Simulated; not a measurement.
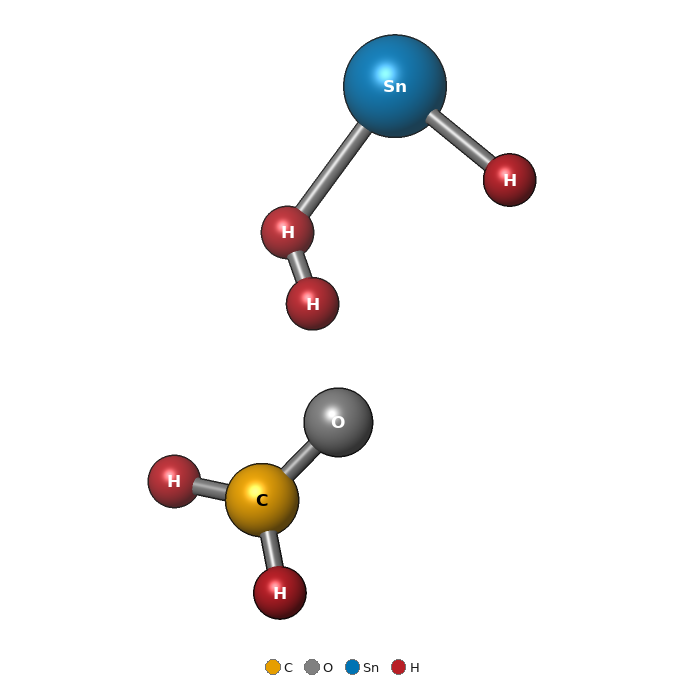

State: charge +1, singlet. The geometry was computed by an optimisation with PBE-D4/def2-SVP. No frequency run is at hand to confirm it as a minimum. Level of theory: RKS PBE-D4/def2-SVP, core potentials on Sn.

Computed properties:

The species is CH₅OSn⁺.
- dispersion correction: −9.6 kJ/mol

Run time: the run behind this (8 atoms in its input) took 67 s of wall time on 2 threads of Arm Neoverse V1. The host was shared, and the program was a development build.
